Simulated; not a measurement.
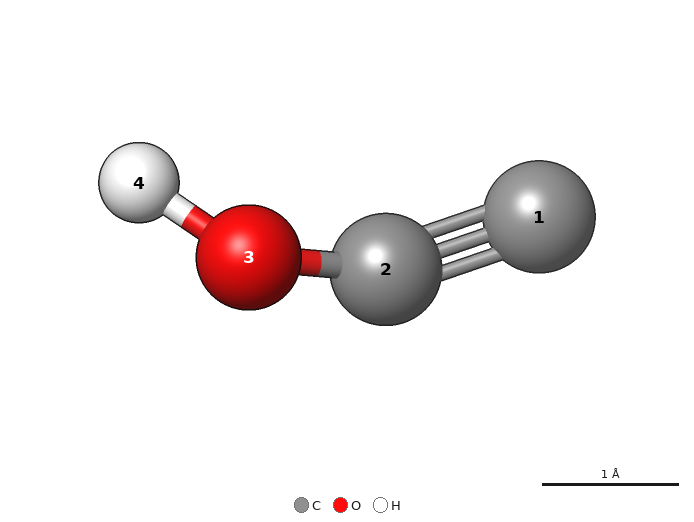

Figure made from data computed with an electronic-structure code.

Orthographic view with a scale bar. State: charge +1, singlet. Geometry: atoms displaced at random (about 0.07 Å) from a stationary point of GFN2-xTB.

Reconstruct the coordinates (Å) as seen: x to the right, y up, z towards the viewer, origin at the mean of the atomic positions.

```xyz
4
C2HO
C    1.55   0.11  -0.35
C    0.42  -0.28  -0.16
O   -0.58  -0.19   0.33
H   -1.39   0.36   0.19
```

Cost: the CCSD(T)/def2-TZVPP run behind this (4 atoms in its input) needed 9.5 s (wall time) on 4 threads (processor not recorded). The program was a development build.
